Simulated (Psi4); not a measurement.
**C2H6B− (SMILES [BH3-]C=C) at HF/cc-pVDZ**

Aim: the vertical singlet–triplet gap of C2H6B− at HF/cc-pVDZ, from 2 runs. 

Program for the calculation: Psi4 1.11.

3 further runs of the same task are left out: 3 set aside as unsound or not needed.

### 1 The molecule

C2H6B−: 9 atoms, total charge -1, spin state singlet. SMILES: `[BH3-]C=C`. The coordinates come from a GFN2-xTB relaxation.

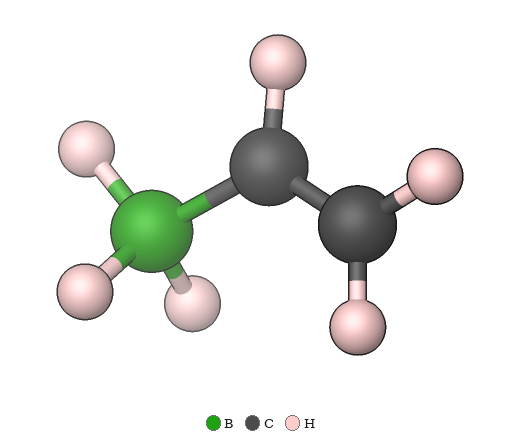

Viewed from a chosen angle; boron green, carbon dark grey, hydrogen pink.

### 2 Energy and gradient at HF/cc-pVDZ

File c2h6b.xyz:

```xyz
9
C2H6B
B     -0.629450     0.770260    -0.695580
C      0.561290    -0.121590    -0.051130
C      0.475920    -0.957440     0.973350
H     -1.515350     0.037540    -1.123250
H     -0.196360     1.453510    -1.621580
H     -1.107230     1.511780     0.156690
H      1.558120    -0.038670    -0.502980
H     -0.460650    -1.116340     1.494340
H      1.313720    -1.539040     1.370140
```

File run.py:

```python
import numpy as np
from ase.calculators.psi4 import Psi4
from ase.io import read

a = read('c2h6b.xyz')
calc = Psi4(atoms=a, method='hf', basis='cc-pVDZ', memory='1600MB', num_threads=1, charge=-1, multiplicity=1, label='c2h6b')
calc.psi4.set_options({'puream': True, 'e_convergence': 1e-09, 'd_convergence': 1e-08, 'scf_type': 'pk'})
a.calc = calc

forces = a.get_forces()
print(f'energy: {a.get_potential_energy():.6f} eV')
print('forces / eV A^-1')
print(np.round(forces, 5))
```

Command:

```bash
python run.py
```

c2h6b.dat:

```text
gradient() will perform analytic gradient computation.

   => Loading Basis Set <=

    Name: CC-PVDZ
    Role: ORBITAL
    Keyword: BASIS

         ---------------------------------------------------------
                                   SCF
                              RHF Reference
                        1 Threads,   1525 MiB Core
         ---------------------------------------------------------

  ==> Geometry <==

    Molecular point group: c1
    Full point group: C1

    Geometry (in Angstrom), charge = -1, multiplicity = 1:

       Center              X                  Y                   Z               Mass
    ------------   -----------------  -----------------  -----------------  -----------------
         B           -0.753810393208     0.871514636691    -0.773043808365    11.009305360000
         C            0.436929606792    -0.020335363309    -0.128593808365    12.000000000000
         C            0.351559606792    -0.856185363309     0.895886191635    12.000000000000
         H           -1.639710393208     0.138794636691    -1.200713808365     1.007825032230
         H           -0.320720393208     1.554764636691    -1.699043808365     1.007825032230
         H           -1.231590393208     1.613034636691     0.079226191635     1.007825032230
         H            1.433759606792     0.062584636691    -0.580443808365     1.007825032230
         H           -0.585010393208    -1.015085363309     1.416876191635     1.007825032230
         H            1.189359606792    -1.437785363309     1.292676191635     1.007825032230

  Running in c1 symmetry.

  Rotational constants: A =      1.46384  B =      0.28623  C =      0.25388 [cm^-1]
  Rotational constants: A =  43884.91110  B =   8581.08482  C =   7610.98485 [MHz]
  Nuclear repulsion =   62.573911424317970

  Charge       = -1
  Multiplicity = 1
  Electrons    = 24
  Nalpha       = 12
  Nbeta        = 12

  ==> Algorithm <==

  SCF Algorithm Type is PK.
  DIIS enabled.
  MOM disabled.
  Fractional occupation disabled.
  Guess Type is SAD.
  Energy threshold   = 1.00e-09
  Density threshold  = 1.00e-08
  Integral threshold = 1.00e-12

  ==> Primary Basis <==

  Basis Set: CC-PVDZ
    Blend: CC-PVDZ
    Number of shells: 36
    Number of basis functions: 72
    Number of Cartesian functions: 75
    Spherical Harmonics?: true
    Max angular momentum: 2

  ==> Integral Setup <==

  Using in-core PK algorithm.
   Calculation information:
      Number of atoms:                   9
      Number of AO shells:              36
      Number of primitives:             96
      Number of atomic orbitals:        75
      Number of basis functions:        72

      Integral cutoff                 1.00e-12
      Number of threads:                 1

  Performing in-core PK
  Using 6909012 doubles for integral storage.
  We computed 221352 shell quartets total.
  Whereas there are 222111 unique shell quartets.

  ==> DiskJK: Disk-Based J/K Matrices <==

    J tasked:                  Yes
    K tasked:                  Yes
    wK tasked:                  No
    Memory [MiB]:             1144
    Schwarz Cutoff:          1E-12

  Minimum eigenvalue in the overlap matrix is 3.6011901046E-03.
  Reciprocal condition number of the overlap matrix is 6.9079542670E-04.
    Using symmetric orthogonalization.

  ==> Pre-Iterations <==

  SCF Guess: Superposition of Atomic Densities via on-the-fly atomic UHF (no occupation information).

   -------------------------
    Irrep   Nso     Nmo
   -------------------------
     A         72      72
   -------------------------
    Total      72      72
   -------------------------

  ==> Iterations <==

                        Total Energy        Delta E     RMS |[F,P]|

   @RHF iter SAD:  -102.89129725519686   -1.02891e+02   0.00000e+00
   @RHF iter   1:  -103.72491913093492   -8.33622e-01   6.09705e-03 ADIIS/DIIS
   @RHF iter   2:  -103.84442166064262   -1.19503e-01   2.77234e-03 ADIIS/DIIS
   @RHF iter   3:  -103.86799220403789   -2.35705e-02   5.02084e-04 ADIIS/DIIS
   @RHF iter   4:  -103.86930818257747   -1.31598e-03   2.15602e-04 ADIIS/DIIS
   @RHF iter   5:  -103.86950509192121   -1.96909e-04   3.91747e-05 DIIS
   @RHF iter   6:  -103.86951839907265   -1.33072e-05   1.91182e-05 DIIS
   @RHF iter   7:  -103.86952058782478   -2.18875e-06   5.53137e-06 DIIS
   @RHF iter   8:  -103.86952083884827   -2.51023e-07   1.63273e-06 DIIS
   @RHF iter   9:  -103.86952086124418   -2.23959e-08   3.08345e-07 DIIS
   @RHF iter  10:  -103.86952086210295   -8.58762e-10   5.25007e-08 DIIS
   @RHF iter  11:  -103.86952086212770   -2.47553e-11   9.60903e-09 DIIS
  Energy and wave function converged.

  ==> Post-Iterations <==

    Orbital Energies [Eh]
    ---------------------

    Doubly Occupied:

       1A    -11.022963     2A    -11.014220     3A     -7.302885
       4A     -0.823380     5A     -0.581753     6A     -0.463406
       7A     -0.406989     8A     -0.336902     9A     -0.230295
      10A     -0.212949    11A     -0.191344    12A     -0.142159

    Virtual:

      13A      0.365058    14A      0.369186    15A      0.401041
      16A      0.428332    17A      0.471114    18A      0.482687
      19A      0.506477    20A      0.509722    21A      0.609814
      22A      0.658039    23A      0.730610    24A      0.801454
      25A      0.835062    26A      0.889440    27A      0.908173
      28A      0.950152    29A      0.983788    30A      0.997080
      31A      1.044103    32A      1.081001    33A      1.095797
      34A      1.116709    35A      1.145493    36A      1.170313
      37A      1.175476    38A      1.305321    39A      1.370662
      40A      1.397209    41A      1.449576    42A      1.474934
      43A      1.535938    44A      1.722351    45A      1.745231
      46A      1.797028    47A      1.823804    48A      1.851169
      49A      1.865929    50A      1.966420    51A      2.022475
      52A      2.024058    53A      2.080683    54A      2.135831
      55A      2.155002    56A      2.198143    57A      2.201319
      58A      2.296472    59A      2.417034    60A      2.431958
      61A      2.440201    62A      2.494114    63A      2.679674
      64A      2.702634    65A      2.758978    66A      2.779978
      67A      2.784423    68A      2.837040    69A      2.898462
      70A      2.967688    71A      3.207652    72A      3.458341

    Final Occupation by Irrep:
              A
    DOCC [    12 ]
    NA   [    12 ]
    NB   [    12 ]

  @RHF Final Energy:  -103.86952086212770

   => Energetics <=

    Nuclear Repulsion Energy =             62.5739114243179699
    One-Electron Energy =                -267.4283755977451165
    Two-Electron Energy =                 100.9849433112994461
    Total Energy =                       -103.8695208621277004

Computation Completed

Properties will be evaluated at   0.000000,   0.000000,   0.000000 [a0]

Properties computed using the SCF density matrix

 Multipole Moments:

 ------------------------------------------------------------------------------------
     Multipole            Electronic (a.u.)      Nuclear  (a.u.)        Total (a.u.)
 ------------------------------------------------------------------------------------

 L = 1.  Multiply by 2.5417464519 to convert [e a0] to [Debye]
 Dipole X            :          1.5528067           -0.3628823            1.1899244
 Dipole Y            :         -1.1758656            0.0278860           -1.1479796
 Dipole Z            :          0.8601706            0.0890295            0.9492001
 Magnitude           :                                                    1.9065042

 ------------------------------------------------------------------------------------

	total time  =          1 seconds =       0.02 minutes

         ------------------------------------------------------------
                                   SCF GRAD
         ------------------------------------------------------------

  ==> Geometry <==

    Molecular point group: c1
    Full point group: C1

    Geometry (in Angstrom), charge = -1, multiplicity = 1:

       Center              X                  Y                   Z               Mass
    ------------   -----------------  -----------------  -----------------  -----------------
         B           -0.753810393208     0.871514636691    -0.773043808365    11.009305360000
         C            0.436929606792    -0.020335363309    -0.128593808365    12.000000000000
         C            0.351559606792    -0.856185363309     0.895886191635    12.000000000000
         H           -1.639710393208     0.138794636691    -1.200713808365     1.007825032230
         H           -0.320720393208     1.554764636691    -1.699043808365     1.007825032230
         H           -1.231590393208     1.613034636691     0.079226191635     1.007825032230
         H            1.433759606792     0.062584636691    -0.580443808365     1.007825032230
         H           -0.585010393208    -1.015085363309     1.416876191635     1.007825032230
         H            1.189359606792    -1.437785363309     1.292676191635     1.007825032230

  Nuclear repulsion =   62.573911424317970

  ==> Basis Set <==

  Basis Set: CC-PVDZ
    Blend: CC-PVDZ
    Number of shells: 36
    Number of basis functions: 72
    Number of Cartesian functions: 75
    Spherical Harmonics?: true
    Max angular momentum: 2

  ==> DirectJKGrad: Integral-Direct SCF Gradients <==

    Gradient:                    1
    J tasked:                  Yes
    K tasked:                  Yes
    wK tasked:                  No
    Integrals threads:           1
    Schwarz Cutoff:          1E-12

  -Total Gradient:
     Atom            X                  Y                   Z
    ------   -----------------  -----------------  -----------------
       1       -0.000138827579    -0.000769613368     0.000819840572
       2       -0.006118705902    -0.001813729085     0.004484078293
       3       -0.005661852809     0.009362439619    -0.009467614690
       4        0.007186207551     0.005027924987     0.003796838296
       5       -0.002743150583    -0.005189343442     0.006793233965
       6        0.004130269291    -0.006076735898    -0.006017331012
       7       -0.000985560012     0.001424468462    -0.001282328030
       8        0.004824635893    -0.000173347797    -0.001539970621
       9       -0.000493015850    -0.001792063480     0.002413253226

	total time  =          3 seconds =       0.05 minutes
```

The script printed:

```text
energy: -2826.433628 eV
forces / eV A^-1
[[ 0.00714  0.03958 -0.04216]
 [ 0.31464  0.09327 -0.23058]
 [ 0.29114 -0.48144  0.48684]
 [-0.36953 -0.25855 -0.19524]
 [ 0.14106  0.26685 -0.34932]
 [-0.21239  0.31248  0.30942]
 [ 0.05068 -0.07325  0.06594]
 [-0.24809  0.00891  0.07919]
 [ 0.02535  0.09215 -0.12409]]
```

Wall time 6.9 s (1 thread of Intel Xeon Platinum 8259CL at 2.50GHz (Skylake/Cascade Lake), shared host); peak memory 0.28 GiB.

(Continued in part 2 of 2.)
